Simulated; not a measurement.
# The potential across Zr(0001)

A slab of Zr(0001) between vacuum on both sides (PBEsol, 18 × 18 k-points in the plane). The curve is the electrostatic potential energy of an electron, averaged over planes parallel to the surface; zero is the Fermi level.

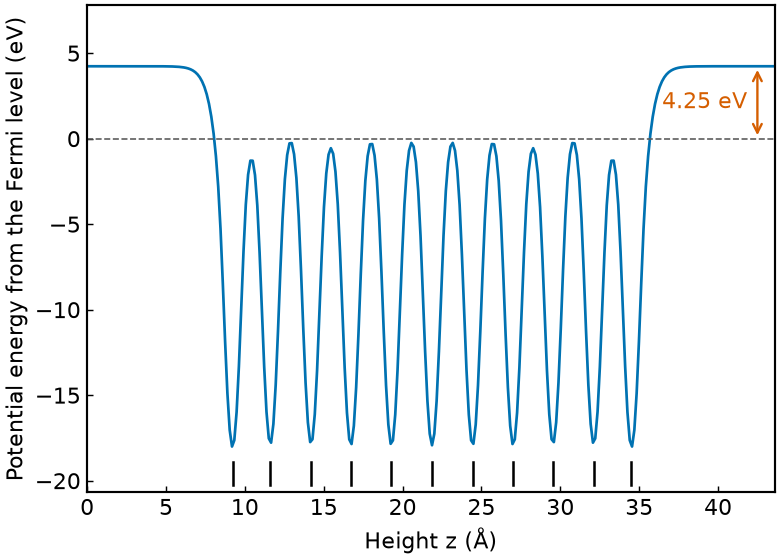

Away from the slab the potential is flat, and its height above the Fermi level is the work function: 4.25 eV on both faces. The ticks at the foot mark the 11 atomic layers, 25.3 Å from the first to the last. Near the atoms the curve depends on how their cores are smoothed; only its flat parts count here.

Values given without a source come from calculations.

The run (SCF, bands and DOS, PBEsol, Zr, 11 atoms, k-mesh 18×18×1, cutoff 420 eV) took 1.9 min on 4 threads of Intel Xeon Platinum 8259CL at 2.50GHz (Skylake/Cascade Lake), shared host.
